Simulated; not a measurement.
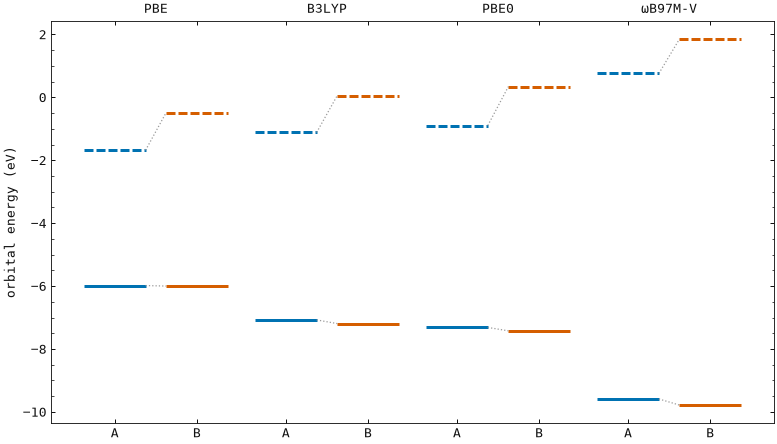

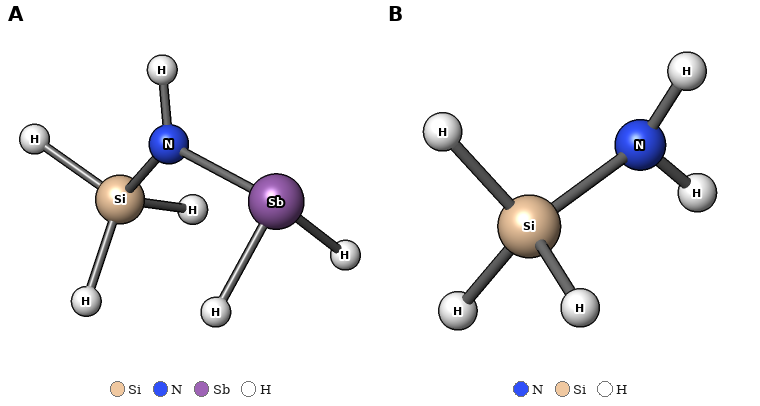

One change: A, SiSbNH₆ (SMILES [SiH3][NH][SbH2]), becomes B, SiNH₅ (SMILES N[SiH3]). SbH₂ on N is replaced by H. HOMO (solid) and LUMO (dashed) computed in def2-TZVPP at PBE0-D4/def2-TZVP geometries, both minima by their frequencies, gas phase. Empty levels above zero depend strongly on the basis.

> What does the change do to HOMO and LUMO?

PBE: the HOMO falls by 0.02 eV, the LUMO rises by 1.19 eV, and the separation goes from 4.30 to 5.51 eV. B3LYP: the HOMO falls by 0.12 eV, the LUMO rises by 1.17 eV, and the separation goes from 5.96 to 7.25 eV. PBE0: the HOMO falls by 0.11 eV, the LUMO rises by 1.23 eV, and the separation goes from 6.42 to 7.76 eV. ωB97M-V: the HOMO falls by 0.19 eV, the LUMO rises by 1.09 eV, and the separation goes from 10.35 to 11.63 eV.

> Do the functionals agree on the effect?

They agree on the direction for both levels; the HOMO shift lies between −0.19 and −0.02 eV and the LUMO shift between 1.09 and 1.23 eV, while the separations themselves differ by up to 6.1 eV between functionals.

Note: core potentials past krypton; spin-orbit coupling is left out, and with Sb it can shift these values.
